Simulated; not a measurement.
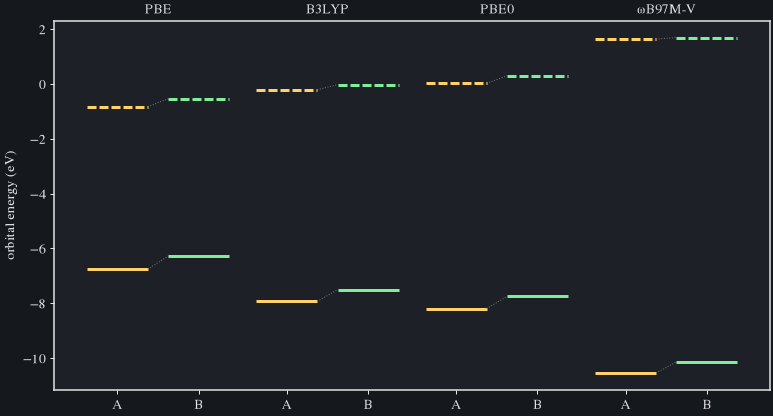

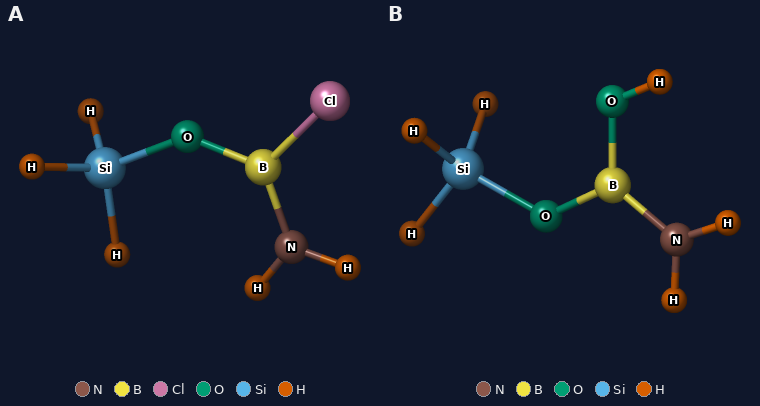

One change: A, BSiNH₅OCl (SMILES NB(Cl)O[SiH3]), becomes B, BSiNH₆O₂ (SMILES NB(O)O[SiH3]). Cl on B is replaced by OH. HOMO (solid) and LUMO (dashed) computed in def2-TZVPP at PBE0-D4/def2-TZVP geometries, both minima by their frequencies, gas phase. Empty levels above zero depend strongly on the basis.

**What does the change do to HOMO and LUMO?**

PBE: the HOMO rises by 0.48 eV, the LUMO rises by 0.29 eV, and the separation goes from 5.93 to 5.74 eV. B3LYP: the HOMO rises by 0.43 eV, the LUMO rises by 0.18 eV, and the separation goes from 7.72 to 7.47 eV. PBE0: the HOMO rises by 0.44 eV, the LUMO rises by 0.27 eV, and the separation goes from 8.22 to 8.04 eV. ωB97M-V: the HOMO rises by 0.40 eV, the LUMO rises by 0.06 eV, and the separation goes from 12.18 to 11.83 eV.

**Do the functionals agree on the effect?**

They agree on the direction for both levels; the HOMO shift lies between 0.40 and 0.48 eV and the LUMO shift between 0.06 and 0.29 eV, while the separations themselves differ by up to 6.2 eV between functionals.

Note: one conformer of each flexible molecule.
